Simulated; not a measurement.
**Run report: BBr₃ (charge +1), single-point calculation**

- system: BBr₃, charge +1, multiplicity 2
- method: CAM-B3LYP/def2-SVP, UKS

The geometry was optimised with PBE0/def2-SVP.

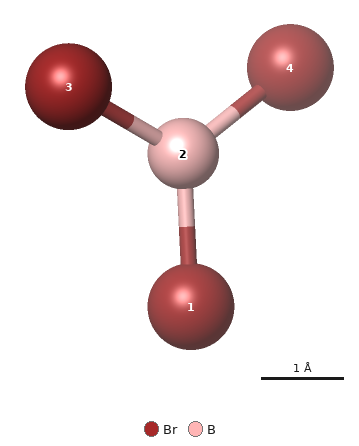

Figure 1. The structure (ball-and-stick view, seen at a tilt; atoms are numbered from 1 in the order of the input). Bond lengths as drawn: B–Br 1.88 Å.

### Input
```yaml
basis:
  gaussian: {orbitals: def2-SVP}
crystal:
  periodic: [false, false, false]
  atoms:
    - {symbol: Br, position_ang: [-1.527091, -0.932399, 0.573784]}
    - {symbol: B, position_ang: [0.000026, 0.000011, -0.000008]}
    - {symbol: Br, position_ang: [1.688432, -0.444763, 0.694346]}
    - {symbol: Br, position_ang: [-0.161368, 1.377151, -1.268122]}
total_charge: 1
magnetization: {spin_polarized: true, initial_magnetization: 1}
hamiltonian: {xc: {name: CAM-B3LYP}}
```

Run as:
```bash
dft run run.yaml --threads 1 --pin off --max-ram 3480MiB --events-out events.jsonl --progress --plain --runs-dir runs
```

### What the program printed
```
Functional definition: CAM-B3LYP
  name "CAM-B3LYP"
  parameter alpha = 0.19
  parameter beta = 0.46
  parameter omega = 0.33/bohr
  parameter ac = 0.81
  exchange = (1 - alpha - beta)*b88_x + beta*b88_x_sr(omega) + alpha*exact_x + beta*exact_x_lr(omega)
  correlation = (1 - ac)*vwn5_c + ac*lyp_c
1056 factors; integrals over basis functions are off by at most 8.9e-4 eV
254 factors; integrals over basis functions are off by at most 5.0e-6 eV
mean field evaluation 1: about -210790.8459 eV, gradient 7.1e0 eV
mean field evaluation 2: about -210791.0856 eV, gradient 4.4e0 eV
mean field evaluation 4: about -210791.1942 eV, gradient 5.0e-1 eV
mean field evaluation 8: about -210791.2114 eV, gradient 1.6e-2 eV
mean field evaluation 16: about -210791.2114 eV, gradient 6.2e-5 eV
mean field evaluation 32: about -210791.2114 eV, gradient 2.2e-5 eV
mean field -210791.21137820 eV, -7746.4341387339 hartree, gradient 2.2e-5 eV, S^2 0.754862; 3 other end points of the search recorded, 0 dependent functions left out
reference -210791.21148953 eV, -7746.4341428252 hartree; 55, 54 occupied and 55, 56 virtual orbitals, 1056 factors
Total energy: -210791.21148953 eV, -7746.4341428252 hartree
```

### Summary

- outcome: converged
- total energy: −7746.434143 hartree
- basis functions: 110
- ⟨S²⟩: 0.755
- SCF solution under orbital rotations: stable
- hardware: 1 thread of AMD EPYC (Zen 5), 32 GiB of memory available, shared host
- wall time: 6.9 s
- peak memory: 0.52 GiB
